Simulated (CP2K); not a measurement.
**AlF3 (SMILES [F][Al]([F])[F]) at GFN2-xTB**

What is the energy difference between two shapes of AlF3 at GFN2-xTB? 

The calculation is run with CP2K 2026.2.

2 further runs of the same task are left out: 2 that didn't finish.

**1. The structure to begin with**

AlF3: 4 atoms, total charge 0, spin state singlet. SMILES: `[F][Al]([F])[F]`. The shape comes from GFN2-xTB, which is rough for such elements, and wasn't checked as a minimum.

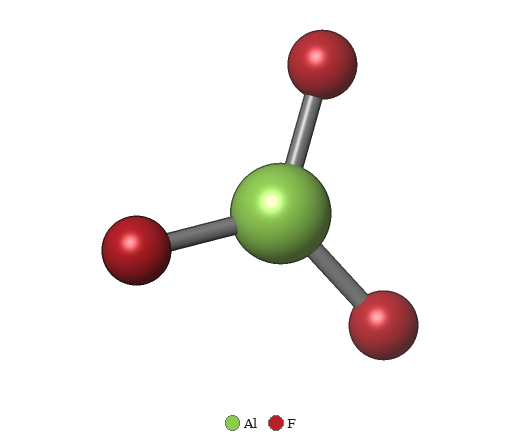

The structure, seen from a chosen angle (aluminium green, fluorine red).

**2. The energy at GFN2-xTB**

Input file qs.inp:

```
&global
  project qs
  run_type ENERGY
  print_level MEDIUM
&end global

&force_eval
  method Quickstep
  &dft
    &qs
      method XTB
      eps_default 1.0E-10
      &xtb
        gfn_type TBLITE
        &tblite
          method GFN2
        &end tblite
        check_atomic_charges F
      &end xtb
    &end qs
    &poisson
      periodic NONE
      poisson_solver ANALYTIC
    &end poisson
    &scf
      scf_guess ATOMIC
      eps_scf 1.0E-07
      max_scf 150
      added_mos 8
      &diagonalization
        algorithm STANDARD
      &end diagonalization
      &mixing
        method DIRECT_P_MIXING
        alpha 0.4
      &end mixing
    &end scf
    &print
      &moments
        periodic F
        reference COM
        max_moment 1
      &end moments
      &mo ON
        energies T
        occupation_numbers T
        ndigits 6
        &each
          qs_scf 0
        &end each
        add_last NUMERIC
      &end mo
      &hirshfeld OFF
      &end hirshfeld
    &end print
  &end dft
  &subsys
    &cell
      abc 10.5 10.8 8
      periodic NONE
    &end cell
    &coord
      SCALED T
      Al   0.46227905   0.49870556   0.50003937
      F    0.61761619   0.49622407   0.50188312
      F    0.38691333   0.63076852   0.49811688
      F    0.38238381   0.36923148   0.50074688
    &end coord
  &end subsys
&end force_eval
```

Started as:

```
$ OMP_NUM_THREADS=1 cp2k.psmp qs.inp > qs.out
```

Output:

```text
CP2K| version string:                                       CP2K version 2026.2
 CP2K| Input file name                                                    qs.inp

 GLOBAL| Basis set file name                                           BASIS_SET
 GLOBAL| Potential file name                                           POTENTIAL
 GLOBAL| Coordinate file name                                      __STD_INPUT__
 GLOBAL| Method name                                                        CP2K
 GLOBAL| Project name                                                         qs
 GLOBAL| Run type                                                         ENERGY
 GLOBAL| FFT library                                                       FFTW3
 GLOBAL| Diagonalization library                                       ScaLAPACK
 GLOBAL| Global print level                                               MEDIUM
 GLOBAL| Total number of message passing processes                             1
 GLOBAL| Number of threads for this process                                    1
 GLOBAL| CPU model name                                 Intel(R) Xeon(R) 6975P-C

 CELL| Volume [angstrom^3]:                                           907.200000
 CELL| Vector a [angstrom]:      10.500     0.000     0.000   |a| =    10.500000
 CELL| Vector b [angstrom]:       0.000    10.800     0.000   |b| =    10.800000
 CELL| Vector c [angstrom]:       0.000     0.000     8.000   |c| =     8.000000
 CELL| Angle (b,c), alpha [degree]:                                    90.000000
 CELL| Angle (a,c), beta  [degree]:                                    90.000000
 CELL| Angle (a,b), gamma [degree]:                                    90.000000
 CELL| Numerically orthorhombic:                                             YES
 CELL| Periodicity                                                          NONE

 GENERATE|  Preliminary Number of Bonds generated:                             0
 GENERATE|  Achieved consistency in connectivity generation.

                  #####   #####        #     #   #     #       #
                 #     # #     #      #    ##### #     #   # #####  ####
                 #     # #           #       #   ###   #       #   #    #
                 #     #  #####     #        #   #  #  #   #   #   ######
                 #   # #       #   #         #   #   # #   #   #   #
                 #    #  #     #  #          #   #  #  # # #   #    #   #
                  #### #  #####  #           #   ###   ##  #   #     ###

                                   GFN2-xTB
                                 Version 0.0
                            Johann V. Pototschnig

 xTB| Parameter file                                             xTB1_parameters
 xTB| Basis expansion STO-NG                                                   6
 xTB| Basis expansion STO-NG for Hydrogen                                      4
 xTB| Repulsive pair potential accuracy                               0.1000E-09
 xTB| Repulsive enhancement factor                                      0.000000
 xTB| Halogen interaction potential                                            T
 xTB| Halogen interaction potential cutoff radius                         20.000
 xTB| Nonbonded interactions                                                   F
 xTB| vdW potential type:                                              DFTD3(BJ)
 xTB| D3 Dispersion: Parameter                                         dftd3.dat
 xTB| Huckel constants ks kp kd                        1.850     2.250     2.000
 xTB| Huckel constants ksp k2sh                                  2.080     2.850
 xTB| Mataga-Nishimoto exponent                                            2.000
 xTB| Repulsion potential exponent                                         1.500
 xTB| Coordination number scaling kcn(s) kcn(p) kc     0.006    -0.003    -0.005
 xTB| Electronegativity scaling                                           -0.007
 xTB| Halogen potential scaling kxr kx2                          1.300     0.440
 xTB| SCC mixer:                                                       AUTO
 xTB| tblite accuracy:                                                 1.000E+00
 xTB| tblite SCC mixer damping:                                            0.400
 xTB| tblite SCC mixer iterations:                                           250
 xTB| tblite SCC mixer memory:                                               250
 xTB| tblite SCC mixer solver:                                         GVD
 xTB| tblite SCC mixer omega0:                                         1.000E-02
 xTB| tblite SCC mixer min weight:                                     1.000E+00
 xTB| tblite SCC mixer max weight:                                     1.000E+05
 xTB| tblite SCC mixer weight factor:                                  1.000E-02

 ATOMIC KIND INFORMATION

  1. Atomic kind: Al                                    Number of atoms:       1

     Orbital Basis Set                                                 Al_STO-4G

       Number of orbital shell sets:                                           3
       Number of orbital shells:                                               3
       Number of primitive Cartesian functions:                               11
       Number of Cartesian basis functions:                                   10
       Number of spherical basis functions:                                    9
       Norm type:                                                              3

     AE Potential information for                                      Aluminium
       Gaussian exponent of the core charge distribution:               1.436369
       Electronic configuration (s p d ...):                       2   1   0   0

  2. Atomic kind: F                                     Number of atoms:       3

     Orbital Basis Set                                                 F _STO-4G

       Number of orbital shell sets:                                           2
       Number of orbital shells:                                               2
       Number of primitive Cartesian functions:                                8
       Number of Cartesian basis functions:                                    4
       Number of spherical basis functions:                                    4
       Norm type:                                                              3

     AE Potential information for                                       Fluorine
       Gaussian exponent of the core charge distribution:               3.858025
       Electronic configuration (s p d ...):                       2   5   0   0

 MOLECULE KIND INFORMATION

 All atoms are their own molecule, skipping detailed information

 TOTAL NUMBERS AND MAXIMUM NUMBERS

  Total number of            - Atomic kinds:                                   2
                             - Atoms:                                          4
                             - Shell sets:                                     9
                             - Shells:                                         9
                             - Primitive Cartesian functions:                 35
                             - Cartesian basis functions:                     22
                             - Spherical basis functions:                     21

  Maximum angular momentum of the orbital basis functions:                     2

 MODULE QUICKSTEP: ATOMIC COORDINATES IN ANGSTROM

   Atom Kind Element         X             Y             Z       Z(eff)     Mass
      1    1 Al   13      4.853930      5.386020      4.000315   3.0000  26.9815
      2    2 F     9      6.484970      5.359220      4.015065   7.0000  18.9984
      3    2 F     9      4.062590      6.812300      3.984935   7.0000  18.9984
      4    2 F     9      4.015030      3.987700      4.005975   7.0000  18.9984

 SCF PARAMETERS         Density guess:                                    ATOMIC
                        --------------------------------------------------------
                        max_scf:                                             150
                        max_scf_history:                                       0
                        max_diis:                                              4
                        --------------------------------------------------------
                        eps_scf:                                        1.00E-07
                        eps_scf_history:                                0.00E+00
                        eps_diis:                                       1.00E-01
                        eps_eigval:                                     1.00E-05
                        --------------------------------------------------------
                        level_shift [a.u.]:                             0.000000
                        added MOs                                         9    0
                        --------------------------------------------------------
                        Mixing method:                           DIRECT_P_MIXING
                        --------------------------------------------------------
                        Smear method:                                FERMI_DIRAC
                        Electronic temperature [K]:                        300.0
                        Electronic temperature [a.u.]:                  9.50E-04
                        Accuracy threshold:                             1.00E-06
                        --------------------------------------------------------
                        No outer SCF

 PW_GRID| Information for grid number                                          1
 PW_GRID| Cutoff [a.u.]                                                      1.0
 PW_GRID| spherical cutoff:                                                   NO
 PW_GRID|   Bounds   1             -4       4                Points:           9
 PW_GRID|   Bounds   2             -4       4                Points:           9
 PW_GRID|   Bounds   3             -4       3                Points:           8
 PW_GRID| Volume element (a.u.^3)   9.448         Volume (a.u.^3)      6122.0891
 PW_GRID| Grid span                                                    FULLSPACE

 POISSON| Solver                                                        ANALYTIC
 POISSON| Periodicity                                                       NONE

 Extrapolation method: initial_guess

 Number of electrons:                                                         24
 Number of occupied orbitals:                                                 12
 Number of molecular orbitals:                                                21

 Number of orbital functions:                                                 21
 Number of independent orbital functions:                                     21

 SCF WAVEFUNCTION OPTIMIZATION

  Step     Update method      Time    Convergence         Total energy    Change
  ------------------------------------------------------------------------------
     1 TBLite/Diag 0.40E+00    0.0     1.58196514       -14.4371150066 -1.44E+01
     2 TBLite/Diag 0.40E+00    0.0     1.38755786       -15.4284209291 -9.91E-01
     3 TBLite/Diag 0.40E+00    0.0     0.18614133       -15.4986603029 -7.02E-02
     4 TBLite/Diag 0.40E+00    0.0     0.00987348       -15.4954517144  3.21E-03
     5 TBLite/Diag 0.40E+00    0.0     0.02125698       -15.5009948199 -5.54E-03
     6 TBLite/Diag 0.40E+00    0.0     0.01756961       -15.5020682528 -1.07E-03
     7 TBLite/Diag 0.40E+00    0.0     0.00151148       -15.5020811934 -1.29E-05
     8 TBLite/Diag 0.40E+00    0.0     0.00003037       -15.5020811878  5.61E-09
     9 TBLite/Diag 0.40E+00    0.0     0.00005114       -15.5020811979 -1.01E-08
    10 TBLite/Diag 0.40E+00    0.0     0.00000484       -15.5020811980 -1.09E-10
    11 TBLite/Diag 0.40E+00    0.0     0.00000212       -15.5020811979  5.93E-11
    12 TBLite/Diag 0.40E+00    0.0     0.00000461       -15.5020811980 -6.99E-11
    13 TBLite/Diag 0.40E+00    0.0     0.00000045       -15.5020811980  2.68E-13
    14 TBLite/Diag 0.40E+00    0.0     0.00000039       -15.5020811980 -3.13E-13
    15 TBLite/Diag 0.40E+00    0.0     9.3542E-09       -15.5020811980  5.33E-15

  *** SCF run converged in    15 steps ***

  Core Hamiltonian energy:                                    -15.62514393151913
  Repulsive potential energy:                                   0.04600530615878
  Electrostatic energy:                                         0.07829007217421
  Self-consistent dispersion energy:                           -0.00123273032176
  Non-self consistent dispersion energy:                        0.00000008553722
  Correction for halogen bonding:                               0.00000000000000
  Electronic entropic energy:                                  -0.00000000000000
  Fermi energy:                                                -0.36380458810189

  Total energy:                                               -15.50208119797067
  Total energy (extrapolated to T->0):                        -15.50208119797067

 MULLIKEN POPULATION ANALYSIS

  # Atom   Element   Kind        Atomic population                    Net charge
       1     Al         1                 2.380158                      0.619842
       2     F          2                 7.206705                     -0.206705
       3     F          2                 7.206666                     -0.206666
       4     F          2                 7.206470                     -0.206470
 # Total charge                          24.000000                     -0.000000

 TB_DIPOLE| Dipole type                                             non-periodic
 TB_DIPOLE| Ref. Point [Bohr]       9.17294038      10.17859868       7.56165022
 TB_DIPOLE| Moment [a.u.]          -0.00074170      -0.00096857      -0.00196347
 TB_DIPOLE| Moment [Debye]         -0.00188521      -0.00246185      -0.00499065
 TB_DIPOLE| Derivative [a.u.]       0.00000000       0.00000000       0.00000000

 MO| EIGENVALUES AND OCCUPATION NUMBERS
 MO|
 MO|  Index      Eigenvalue [a.u.]        Eigenvalue [eV]             Occupation
 MO|      1              -0.862481             -23.469312               2.000000
 MO|      2              -0.840597             -22.873812               2.000000
 MO|      3              -0.840526             -22.871876               2.000000
 MO|      4              -0.583950             -15.890094               2.000000
 MO|      5              -0.554887             -15.099233               2.000000
 MO|      6              -0.554832             -15.097748               2.000000
 MO|      7              -0.550335             -14.975388               2.000000
 MO|      8              -0.550238             -14.972748               2.000000
 MO|      9              -0.544241             -14.809552               2.000000
 MO|     10              -0.538800             -14.661501               2.000000
 MO|     11              -0.538741             -14.659879               2.000000
 MO|     12              -0.534298             -14.538997               2.000000
 MO|     13              -0.330879              -9.003663               0.000000
 MO|     14              -0.169199              -4.604133               0.000000
 MO|     15              -0.064563              -1.756848               0.000000
 MO|     16              -0.064402              -1.752475               0.000000
 MO|     17              -0.059629              -1.622596               0.000000
 MO|     18              -0.059503              -1.619148               0.000000
 MO|     19               0.374789              10.198530               0.000000
 MO|     20               0.972812              26.471556               0.000000
 MO|     21               0.973067              26.478495               0.000000
 MO| Sum:                                                              24.000000
 MO| E(Fermi):           -0.363805 a.u.         -9.899626 eV
 MO| Band gap:            0.203420 a.u.          5.535334 eV

 ENERGY| Total FORCE_EVAL ( QS ) energy [hartree]            -15.502081197970668

 MEMORY| Estimated peak process memory [MiB]                                 188

 -------------------------------------------------------------------------------
 ----                             MULTIGRID INFO                            ----
 -------------------------------------------------------------------------------
 total grid count     :           380              cutoff [a.u.]            1.00

 -------------------------------------------------------------------------------
 -                                                                             -
 -                                T I M I N G                                  -
 -                                                                             -
 -------------------------------------------------------------------------------
 SUBROUTINE                       CALLS  ASD         SELF TIME        TOTAL TIME
                                MAXIMUM       AVERAGE  MAXIMUM  AVERAGE  MAXIMUM
 CP2K                                 1  1.0    0.005    0.005    0.038    0.038
 qs_energies                          1  2.0    0.000    0.000    0.028    0.028
 scf_env_do_scf                       1  3.0    0.000    0.000    0.024    0.024
 scf_env_do_scf_inner_loop           15  4.0    0.002    0.002    0.024    0.024
 qs_scf_new_mos                      15  5.0    0.000    0.000    0.019    0.019
 calculate_dm_sparse                 16  6.0    0.000    0.000    0.010    0.010
 cp_dbcsr_plus_fm_fm_t               16  7.0    0.000    0.000    0.010    0.010
 dbcsr_multiply_generic              16  8.0    0.000    0.000    0.007    0.007
 copy_dbcsr_to_fm                    31  6.4    0.000    0.000    0.005    0.005
 make_m2s                            32  9.0    0.000    0.000    0.004    0.004
 dbcsr_complete_redistribute         63  8.2    0.001    0.001    0.004    0.004
 qs_init_subsys                       1  2.0    0.001    0.001    0.004    0.004
 eigensolver                         16  6.0    0.000    0.000    0.004    0.004
 qs_diis_b_step                      14  6.0    0.000    0.000    0.003    0.003
 cp_fm_syevd                         16  7.0    0.000    0.000    0.003    0.003
 -------------------------------------------------------------------------------

 -------------------------------------------------------------------------------
```

Wall time 1 s (1 thread of Intel Xeon 6975P-C (Granite Rapids), shared host); peak memory 0.19 GiB.

(Part 1 of 2 ends here.)
